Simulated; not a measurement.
# A two-dimensional sheet of Ta₂CF₂ of the M2XT2-hcp type: a line through a two-coordinate scan

Aim: follow the energy of a two-dimensional sheet of Ta₂CF₂ of the M2XT2-hcp type (5 atoms in the cell) along one coordinate, thickness: height of F4 above F5, all heights scaled alike, with the other held at lattice constant a of the sheet (both vectors scaled alike) = 3.097 Å.

Method: DFT PBE+D3(BJ), scalar-relativistic, plane waves, PAW.

18 further runs of the same task are left out: 18 set aside as unsound or not needed.

## 1. The system as given

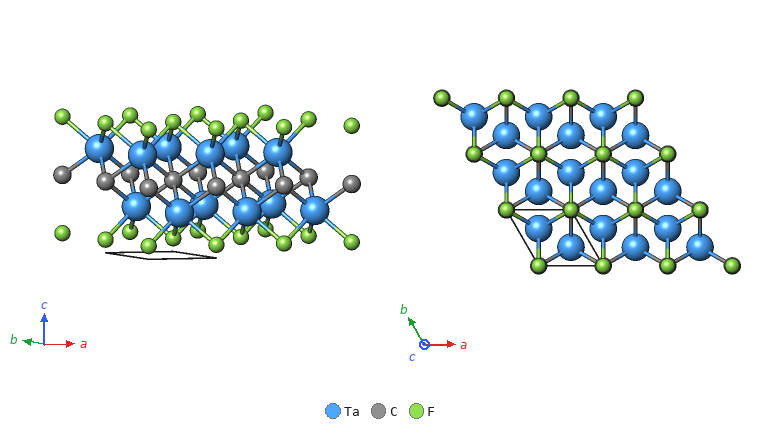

The starting structure, seen from the side (left, normal up) and from above (right) (tantalum blue, carbon grey, fluorine green; 3×3 surface cells (two deep in side views), with atoms on the cell's edges repeated; the outline under the slab is one cell, and the vacuum is left out).

Structure file:

```cif
data_structure
_symmetry_space_group_name_H-M 'P 1'
_symmetry_Int_Tables_number 1
_cell_length_a 3.0970
_cell_length_b 3.0970
_cell_length_c 34.0000
_cell_angle_alpha 90.000
_cell_angle_beta 90.000
_cell_angle_gamma 120.000
_cell_volume 282.42
loop_
_atom_site_label
_atom_site_type_symbol
_atom_site_fract_x
_atom_site_fract_y
_atom_site_fract_z
_atom_site_occupancy
Ta1 Ta 0.33333 0.66667 0.53767 1
Ta2 Ta 0.66667 0.33333 0.46233 1
C1 C 0.00000 0.00000 0.50000 1
F1 F 0.00000 0.00000 0.57793 1
F2 F 0.00000 0.00000 0.42207 1
```

This is the geometry of the first run shown, built on a cell relaxed beforehand with the same method.

## 2. Plan of the line

Atoms count from 1 in the order of the input.

The lattice constant and the thickness of a sheet are varied, nothing relaxed.

The axes are (1) lattice constant a of the sheet (both vectors scaled alike): 7 values from 2.859 to 3.097 Å; (2) thickness: height of F4 above F5, all heights scaled alike: 7 values from 5.299 to 5.881 Å.

Nothing else is relaxed. Points are written as (first, second).

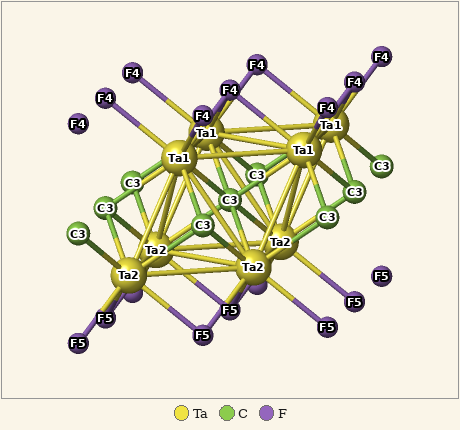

The geometry at (3.097 Å, 5.299 Å).

## 3. The run at (3.097 Å, 5.299 Å)

The sheet is isolated along c: the input cuts the Coulomb interaction between periodic copies.

Input file input.yaml:

```yaml
crystal:
  lattice:
    - [3.097, 0.0, 0.0]
    - [-1.5485, 2.6820806755, 0.0]
    - [0.0, 0.0, 34.0]
  atoms:
    - { symbol: Ta, position: [0.3333333333, 0.6666666667, 0.5376652606] }
    - { symbol: Ta, position: [0.6666666667, 0.3333333333, 0.4623347394] }
    - { symbol: C, position: [0.0, 0.0, 0.5] }
    - { symbol: F, position: [0.0, 0.0, 0.5779264706] }
    - { symbol: F, position: [0.0, 0.0, 0.4220735294] }
  periodic: [true, true, false]
basis:
  ecutwfc: 420
kpoints:
  mp_grid: { grid: [15, 15, 1] }
hamiltonian:
  xc: pbe
  dispersion: d3bj
scf:
  occupations: { method: gaussian, width: 0.1 }
output:
  forces: true
  stress: true
  eigenvalues: true
```

Launch:

```bash
$ dft run input.yaml --threads 1 --pin off --max-ram 3072MiB --backend cpu --events-out ev --progress --plain --runs-dir out
```

What it wrote, cut to the lines that bear on the results:

```text
Warning: RAYON_NUM_THREADS=1 ignored (pool sized by the plan → 1); use --threads N
[...]
Pseudopotentials: kind: paw
Pseudopotential: Ta, paw, valence charge 13, recommended cutoff 420 eV (normal), Ta.paw
Pseudopotential: C, paw, valence charge 4, recommended cutoff 420 eV (normal), C.paw
Pseudopotential: F, paw, valence charge 7, recommended cutoff 420 eV (normal), F.paw
Functional definition: PBE
[...]
Crystal: 5 atoms, lattice volume = 282.418 Å³
Basis set: ecut = 420 eV, 5489 PW (Γ), exchange–correlation on 48×48×480 points (8 copies of the dense FFT grid, shifted against one another)
Bands: 27, of which v1, the nominal top of the filled ones, is band 22 counted from 1 (21 counted from 0)
Symmetry: 12 space group operations
Space group: P-3m1 (ITA 164), of the structure as read, at distance tolerance 6.6e-5 Å
k-points: 27 of 225
[...]
SCF iter   1: F=—  HF=-21735.221607 eV  |F-HF|=—  |Δ(HF+E_count)|=         —  Δρ=5.14e-3  dr2=5.92e-2  ethr=1.77e-3  ⟨swp⟩=11.1  Hψ=5345  notcnv=0
[...]
SCF iter   7: F=-21735.213186 eV  HF=-21735.213186 eV  |F-HF|=9.18e-8  |Δ(HF+E_count)|=   1.03e-6  Δρ=2.95e-6  dr2=2.71e-8  ethr=2.27e-10  ⟨swp⟩=16.6  Hψ=5325  notcnv=0
[...]
SCF converged after 7 iterations
Free energy (F): -21735.213186 eV
[...]
E sigma→0 (E₀):  -21735.207697 eV
Entropy (-TS):   -0.010978 eV (-2.196 meV/atom)
Fermi energy:    -3.524656 eV
[...]
--- Forces (eV/Å), atoms counted from 1 ---
  atom   1  Ta     0.00000000     0.00000000    -0.02465619
  atom   2  Ta     0.00000000    -0.00000000     0.02465619
  atom   3  C      0.00000000    -0.00000000     0.00000000
  atom   4  F      0.00000000     0.00000000     0.80416555
  atom   5  F     -0.00000000    -0.00000000    -0.80416555
[...]
--- 2D stress c σ (N/m, compression-positive) ---
      -10.587436       0.000000       0.000000
        0.000000     -10.587436       0.000000
        0.000000       0.000000       0.000000
  P = ½ c Tr σ = -10.5874 N/m
--- Band table (eV; the first three rows and the last of 27) ---
[...]
```

It took 6.3 s on 1 thread of Intel Xeon 6975P-C (Granite Rapids), shared host; peak memory 0.62 GiB.

Read from this run: work function 3.52 eV.

## 4. Point (3.097 Å, 5.493 Å)

Input file input.yaml:

```yaml
crystal:
  lattice:
    - [3.097, 0.0, 0.0]
    - [-1.5485, 2.6820806755, 0.0]
    - [0.0, 0.0, 34.0]
  atoms:
    - { symbol: Ta, position: [0.3333333333, 0.6666666667, 0.5390442115] }
    - { symbol: Ta, position: [0.6666666667, 0.3333333333, 0.4609557885] }
    - { symbol: C, position: [0.0, 0.0, 0.5] }
    - { symbol: F, position: [0.0, 0.0, 0.5807794118] }
    - { symbol: F, position: [0.0, 0.0, 0.4192205882] }
  periodic: [true, true, false]
basis:
  ecutwfc: 420
kpoints:
  mp_grid: { grid: [15, 15, 1] }
hamiltonian:
  xc: pbe
  dispersion: d3bj
scf:
  occupations: { method: gaussian, width: 0.1 }
output:
  forces: true
  stress: true
  eigenvalues: true
```

Launch:

```bash
$ dft run input.yaml --threads 1 --pin off --max-ram 3072MiB --backend cpu --events-out ev --progress --plain --runs-dir out
```

What it wrote, cut to the lines that bear on the results:

```text
Warning: RAYON_NUM_THREADS=1 ignored (pool sized by the plan → 1); use --threads N
[...]
Pseudopotentials: kind: paw
Pseudopotential: Ta, paw, valence charge 13, recommended cutoff 420 eV (normal), Ta.paw
Pseudopotential: C, paw, valence charge 4, recommended cutoff 420 eV (normal), C.paw
Pseudopotential: F, paw, valence charge 7, recommended cutoff 420 eV (normal), F.paw
Functional definition: PBE
[...]
Crystal: 5 atoms, lattice volume = 282.418 Å³
Basis set: ecut = 420 eV, 5489 PW (Γ), exchange–correlation on 48×48×480 points (8 copies of the dense FFT grid, shifted against one another)
Bands: 27, of which v1, the nominal top of the filled ones, is band 22 counted from 1 (21 counted from 0)
Symmetry: 12 space group operations
Space group: P-3m1 (ITA 164), of the structure as read, at distance tolerance 6.6e-5 Å
k-points: 27 of 225
[...]
SCF iter   1: F=—  HF=-21735.286617 eV  |F-HF|=—  |Δ(HF+E_count)|=         —  Δρ=5.06e-3  dr2=6.19e-2  ethr=1.77e-3  ⟨swp⟩=11.5  Hψ=5294  notcnv=0
[...]
SCF iter   7: F=-21735.277321 eV  HF=-21735.277321 eV  |F-HF|=8.87e-8  |Δ(HF+E_count)|=   7.13e-7  Δρ=2.24e-6  dr2=1.39e-8  ethr=2.27e-10  ⟨swp⟩=15.3  Hψ=4922  notcnv=0
[...]
SCF converged after 7 iterations
Free energy (F): -21735.277321 eV
[...]
E sigma→0 (E₀):  -21735.273778 eV
Entropy (-TS):   -0.007087 eV (-1.417 meV/atom)
Fermi energy:    -3.808723 eV
[...]
--- Forces (eV/Å), atoms counted from 1 ---
  atom   1  Ta    -0.00000000     0.00000000    -0.29696843
  atom   2  Ta     0.00000000    -0.00000000     0.29696843
  atom   3  C      0.00000000     0.00000000     0.00000000
  atom   4  F      0.00000000     0.00000000     0.02730773
  atom   5  F      0.00000000    -0.00000000    -0.02730773
[...]
--- 2D stress c σ (N/m, compression-positive) ---
      -13.730352       0.000000       0.000000
        0.000000     -13.730352       0.000000
        0.000000       0.000000       0.000000
  P = ½ c Tr σ = -13.7304 N/m
--- Band table (eV; the first three rows and the last of 27) ---
[...]
```

It took 6.2 s on 1 thread of Intel Xeon 6975P-C (Granite Rapids), shared host; peak memory 0.62 GiB.

This gives work function 3.81 eV.

## 5. Grid point (3.097 Å, 5.687 Å)

Input file input.yaml:

```yaml
crystal:
  lattice:
    - [3.097, 0.0, 0.0]
    - [-1.5485, 2.6820806755, 0.0]
    - [0.0, 0.0, 34.0]
  atoms:
    - { symbol: Ta, position: [0.3333333333, 0.6666666667, 0.5404231623] }
    - { symbol: Ta, position: [0.6666666667, 0.3333333333, 0.4595768377] }
    - { symbol: C, position: [0.0, 0.0, 0.5] }
    - { symbol: F, position: [0.0, 0.0, 0.5836323529] }
    - { symbol: F, position: [0.0, 0.0, 0.4163676471] }
  periodic: [true, true, false]
basis:
  ecutwfc: 420
kpoints:
  mp_grid: { grid: [15, 15, 1] }
hamiltonian:
  xc: pbe
  dispersion: d3bj
scf:
  occupations: { method: gaussian, width: 0.1 }
output:
  forces: true
  stress: true
  eigenvalues: true
```

Launch:

```bash
$ dft run input.yaml --threads 1 --pin off --max-ram 3072MiB --backend cpu --events-out ev --progress --plain --runs-dir out
```

What it wrote, cut to the lines that bear on the results:

```text
Warning: crystal.periodic: the lattice vector that does not repeat stood 0.000° off the slab's normal, 34.000 Å along it as the deck builds it. The run solves the slab on a vector along the normal, 35.174 Å long, with every atom where it was (on the deck's vector they left 28.31 Å outside [...]
Warning: RAYON_NUM_THREADS=1 ignored (pool sized by the plan → 1); use --threads N
[...]
Pseudopotentials: kind: paw
Pseudopotential: Ta, paw, valence charge 13, recommended cutoff 420 eV (normal), Ta.paw
Pseudopotential: C, paw, valence charge 4, recommended cutoff 420 eV (normal), C.paw
Pseudopotential: F, paw, valence charge 7, recommended cutoff 420 eV (normal), F.paw
Functional definition: PBE
[...]
Crystal: 5 atoms, lattice volume = 292.169 Å³
Basis set: ecut = 420 eV, 5673 PW (Γ), exchange–correlation on 48×48×480 points (8 copies of the dense FFT grid, shifted against one another)
Bands: 27, of which v1, the nominal top of the filled ones, is band 22 counted from 1 (21 counted from 0)
Symmetry: 12 space group operations
Space group: P-3m1 (ITA 164), of the structure as read, at distance tolerance 6.6e-5 Å
k-points: 27 of 225
[...]
SCF iter   1: F=—  HF=-21735.184288 eV  |F-HF|=—  |Δ(HF+E_count)|=         —  Δρ=4.83e-3  dr2=6.59e-2  ethr=1.77e-3  ⟨swp⟩=11.6  Hψ=5204  notcnv=0
[...]
SCF iter   8: F=-21735.174509 eV  HF=-21735.174509 eV  |F-HF|=4.65e-8  |Δ(HF+E_count)|=   1.97e-7  Δρ=3.49e-6  dr2=1.90e-8  ethr=2.27e-10  ⟨swp⟩=15.3  Hψ=4719  notcnv=0
[...]
SCF converged after 8 iterations
Free energy (F): -21735.174509 eV
[...]
E sigma→0 (E₀):  -21735.172113 eV
Entropy (-TS):   -0.004791 eV (-0.958 meV/atom)
Fermi energy:    -4.171814 eV
[...]
--- Forces (eV/Å), atoms counted from 1 ---
  atom   1  Ta     0.00000000     0.00000000    -0.59650505
  atom   2  Ta    -0.00000000    -0.00000000     0.59650505
  atom   3  C     -0.00000000     0.00000000     0.00000000
  atom   4  F      0.00000000     0.00000000    -0.63594133
  atom   5  F     -0.00000000    -0.00000000     0.63594133
[...]
--- 2D stress c σ (N/m, compression-positive) ---
      -16.034915       0.000000       0.000000
        0.000000     -16.034915       0.000000
        0.000000       0.000000       0.000000
  P = ½ c Tr σ = -16.0349 N/m
--- Band table (eV; the first three rows and the last of 27) ---
[...]
```

Wall time 7.2 s (1 thread of Intel Xeon 6975P-C (Granite Rapids), shared host); peak memory 0.63 GiB.

This gives work function 4.17 eV.

## 6. Grid point (3.097 Å, 5.784 Å)

Input file input.yaml:

```yaml
crystal:
  lattice:
    - [3.097, 0.0, 0.0]
    - [-1.5485, 2.6820806755, 0.0]
    - [0.0, 0.0, 34.0]
  atoms:
    - { symbol: Ta, position: [0.3333333333, 0.6666666667, 0.5411126378] }
    - { symbol: Ta, position: [0.6666666667, 0.3333333333, 0.4588873622] }
    - { symbol: C, position: [0.0, 0.0, 0.5] }
    - { symbol: F, position: [0.0, 0.0, 0.5850588235] }
    - { symbol: F, position: [0.0, 0.0, 0.4149411765] }
  periodic: [true, true, false]
basis:
  ecutwfc: 420
kpoints:
  mp_grid: { grid: [15, 15, 1] }
hamiltonian:
  xc: pbe
  dispersion: d3bj
scf:
  occupations: { method: gaussian, width: 0.1 }
output:
  forces: true
  stress: true
  eigenvalues: true
```

Launch:

```bash
$ dft run input.yaml --threads 1 --pin off --max-ram 3072MiB --backend cpu --events-out ev --progress --plain --runs-dir out
```

What it wrote, cut to the lines that bear on the results:

```text
Warning: crystal.periodic: the lattice vector that does not repeat stood 0.000° off the slab's normal, 34.000 Å along it as the deck builds it. The run solves the slab on a vector along the normal, 35.368 Å long, with every atom where it was (on the deck's vector they left 28.22 Å outside [...]
Warning: RAYON_NUM_THREADS=1 ignored (pool sized by the plan → 1); use --threads N
[...]
Pseudopotentials: kind: paw
Pseudopotential: Ta, paw, valence charge 13, recommended cutoff 420 eV (normal), Ta.paw
Pseudopotential: C, paw, valence charge 4, recommended cutoff 420 eV (normal), C.paw
Pseudopotential: F, paw, valence charge 7, recommended cutoff 420 eV (normal), F.paw
Functional definition: PBE
[...]
Crystal: 5 atoms, lattice volume = 293.781 Å³
Basis set: ecut = 420 eV, 5699 PW (Γ), exchange–correlation on 48×48×480 points (8 copies of the dense FFT grid, shifted against one another)
Bands: 27, of which v1, the nominal top of the filled ones, is band 22 counted from 1 (21 counted from 0)
Symmetry: 12 space group operations
Space group: P-3m1 (ITA 164), of the structure as read, at distance tolerance 6.6e-5 Å
k-points: 27 of 225
[...]
SCF iter   1: F=—  HF=-21735.077717 eV  |F-HF|=—  |Δ(HF+E_count)|=         —  Δρ=4.83e-3  dr2=7.19e-2  ethr=1.77e-3  ⟨swp⟩=11.7  Hψ=5229  notcnv=0
[...]
SCF iter   9: F=-21735.067243 eV  HF=-21735.067243 eV  |F-HF|=6.56e-9  |Δ(HF+E_count)|=   3.06e-9  Δρ=3.27e-6  dr2=1.95e-8  ethr=2.27e-10  ⟨swp⟩=14.8  Hψ=4578  notcnv=0
[...]
SCF converged after 9 iterations
Free energy (F): -21735.067243 eV
[...]
E sigma→0 (E₀):  -21735.065027 eV
Entropy (-TS):   -0.004432 eV (-0.886 meV/atom)
Fermi energy:    -4.368074 eV
[...]
--- Forces (eV/Å), atoms counted from 1 ---
  atom   1  Ta     0.00000000    -0.00000000    -0.72957470
  atom   2  Ta    -0.00000000     0.00000000     0.72957470
  atom   3  C     -0.00000000    -0.00000000     0.00000000
  atom   4  F     -0.00000000    -0.00000000    -0.92991974
  atom   5  F     -0.00000000     0.00000000     0.92991974
[...]
--- 2D stress c σ (N/m, compression-positive) ---
      -16.980353       0.000000       0.000000
        0.000000     -16.980353       0.000000
        0.000000       0.000000       0.000000
  P = ½ c Tr σ = -16.9804 N/m
--- Band table (eV; the first three rows and the last of 27) ---
[...]
```

Wall time 7.6 s (1 thread of Intel Xeon 6975P-C (Granite Rapids), shared host); peak memory 0.63 GiB.

This gives work function 4.37 eV.

## 7. Grid point (3.097 Å, 5.881 Å)

Input file input.yaml:

```yaml
crystal:
  lattice:
    - [3.097, 0.0, 0.0]
    - [-1.5485, 2.6820806755, 0.0]
    - [0.0, 0.0, 34.0]
  atoms:
    - { symbol: Ta, position: [0.3333333333, 0.6666666667, 0.5418021132] }
    - { symbol: Ta, position: [0.6666666667, 0.3333333333, 0.4581978868] }
    - { symbol: C, position: [0.0, 0.0, 0.5] }
    - { symbol: F, position: [0.0, 0.0, 0.5864852941] }
    - { symbol: F, position: [0.0, 0.0, 0.4135147059] }
  periodic: [true, true, false]
basis:
  ecutwfc: 420
kpoints:
  mp_grid: { grid: [15, 15, 1] }
hamiltonian:
  xc: pbe
  dispersion: d3bj
scf:
  occupations: { method: gaussian, width: 0.1 }
output:
  forces: true
  stress: true
  eigenvalues: true
```

Launch:

```bash
$ dft run input.yaml --threads 1 --pin off --max-ram 3072MiB --backend cpu --events-out ev --progress --plain --runs-dir out
```

What it wrote, cut to the lines that bear on the results:

```text
Warning: crystal.periodic: the lattice vector that does not repeat stood 0.000° off the slab's normal, 34.000 Å along it as the deck builds it. The run solves the slab on a vector along the normal, 35.562 Å long, with every atom where it was (on the deck's vector they left 28.12 Å outside [...]
Warning: RAYON_NUM_THREADS=1 ignored (pool sized by the plan → 1); use --threads N
[...]
Pseudopotentials: kind: paw
Pseudopotential: Ta, paw, valence charge 13, recommended cutoff 420 eV (normal), Ta.paw
Pseudopotential: C, paw, valence charge 4, recommended cutoff 420 eV (normal), C.paw
Pseudopotential: F, paw, valence charge 7, recommended cutoff 420 eV (normal), F.paw
Functional definition: PBE
[...]
Crystal: 5 atoms, lattice volume = 295.392 Å³
Basis set: ecut = 420 eV, 5723 PW (Γ), exchange–correlation on 48×48×480 points (8 copies of the dense FFT grid, shifted against one another)
Bands: 27, of which v1, the nominal top of the filled ones, is band 22 counted from 1 (21 counted from 0)
Symmetry: 12 space group operations
Space group: P-3m1 (ITA 164), of the structure as read, at distance tolerance 6.7e-5 Å
k-points: 27 of 225
[...]
SCF iter   1: F=—  HF=-21734.938683 eV  |F-HF|=—  |Δ(HF+E_count)|=         —  Δρ=4.89e-3  dr2=8.19e-2  ethr=1.77e-3  ⟨swp⟩=11.7  Hψ=5173  notcnv=0
[...]
SCF iter   8: F=-21734.926607 eV  HF=-21734.926607 eV  |F-HF|=4.87e-8  |Δ(HF+E_count)|=   8.80e-8  Δρ=2.65e-6  dr2=1.83e-8  ethr=2.27e-10  ⟨swp⟩=15.6  Hψ=4959  notcnv=0
[...]
SCF converged after 8 iterations
Free energy (F): -21734.926607 eV
[...]
E sigma→0 (E₀):  -21734.924599 eV
Entropy (-TS):   -0.004016 eV (-0.803 meV/atom)
Fermi energy:    -4.575342 eV
[...]
--- Forces (eV/Å), atoms counted from 1 ---
  atom   1  Ta     0.00000000    -0.00000000    -0.84984912
  atom   2  Ta    -0.00000000     0.00000000     0.84984912
  atom   3  C      0.00000000     0.00000000     0.00000000
  atom   4  F      0.00000000    -0.00000000    -1.20124415
  atom   5  F      0.00000000     0.00000000     1.20124415
[...]
--- 2D stress c σ (N/m, compression-positive) ---
      -17.814199       0.000000       0.000000
        0.000000     -17.814199       0.000000
        0.000000       0.000000       0.000000
  P = ½ c Tr σ = -17.8142 N/m
--- Band table (eV; the first three rows and the last of 27) ---
[...]
```

Wall time 7.5 s (1 thread of Intel Xeon 6975P-C (Granite Rapids), shared host); peak memory 0.63 GiB.

Read from this run: work function 4.58 eV.

## 8. Results

```
thickness: height of F4 above F5, all heights scaled alike (Å)  step  energy (meV/atom)  slope (meV/atom per Å)  work function of the top face (eV)
                                                         5.299     3                 13                    −158                                3.52
                                                         5.396     –                2.0                     −65                                3.65
                                                         5.493     4                  0                      23                                3.81
                                                         5.590     –                  6                     107                                3.98
                                                         5.687     5                 21                     185                                4.17
                                                         5.784     6                 42                     257                                4.37
                                                         5.881     7                 70                     322                                4.58
```

Energies count from the lowest point of the line. Rows without a step come from runs not printed here or follow by symmetry. Slopes come from the forces (and the stress, where the cell changes), not from differences of energies.

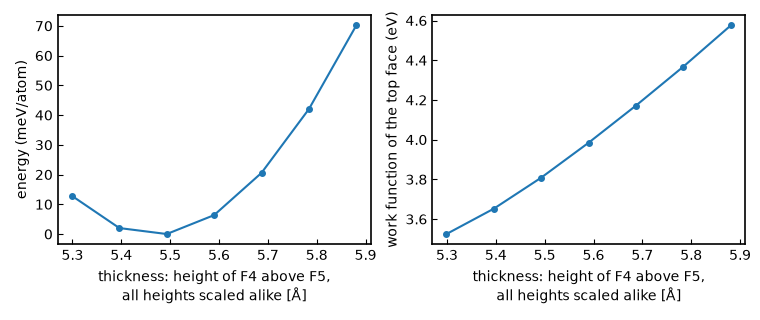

Energy and work function of the top face along the line.

**Reading.** The lowest point of the line is at 5.493 Å. A fit to energies and slopes at the lowest point and its two neighbours puts the minimum at 5.4673 Å, with a curvature of about 900 meV/atom per Å². The highest point computed, at 5.881 Å, lies 70 meV/atom above the lowest. This is one cut through a surface in two coordinates; the map's lowest point lies off it. The runs treat Ta without spin-orbit coupling.
